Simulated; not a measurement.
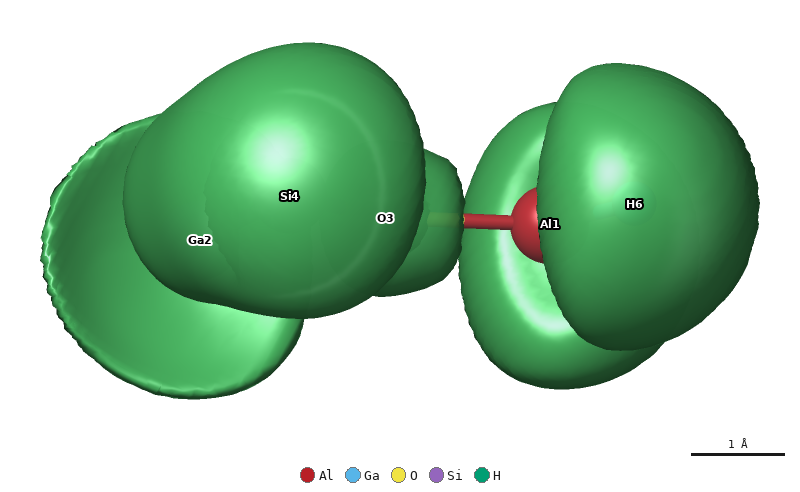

Figure. AlGaH2OSi (charge +1, doublet). Isosurface of the electron localisation function at 0.75 (green), seen from one side. Only the valence region is drawn (cores and ρ < 0.01 e/Å³ removed).

Geometry: PBE0-D3(BJ)/pcseg-1.

The calculation used isolated molecule in a Gaussian basis; Kohn-Sham density functional theory, functional PBE0.

```xyz
6

Al   -2.6219    0.0583   -1.5085
Ga    0.4062    2.3093   -0.5391
O    -1.0347    0.3615   -0.6875
Si    0.1157   -0.3958    0.2570
H    -3.0975    1.3516   -2.2557
H    -3.1472   -1.4019   -1.2877
```

**Where are the electrons localised?**

The ELF exceeds this value in two regions around hydrogen nuclei, one lobe on Ga, pointing away from the bonds (non-bonding electrons), one lobe on Si, pointing away from the bonds (non-bonding electrons) and one region wrapped around O (its valence shell).

Values along some short contacts:
Si–O (1.67 Å): the ELF peaks at about 0.85 between the atoms (a polar covalent bond). Al–O (1.81 Å): the ELF peaks at about 0.90 in the valence shell of O, 0.7 Å from its nucleus, and is about 0.45 at the midpoint.

Cost: the run behind this (6 atoms in its input) needed 16 s (wall time) on 2 threads of Arm Neoverse V2. The command was `dft run input.yaml --threads 2 --pin off --max-ram 4350MiB --events-out events.jsonl --progress --plain --runs-dir runs`. The host was shared, and the program was a development build.
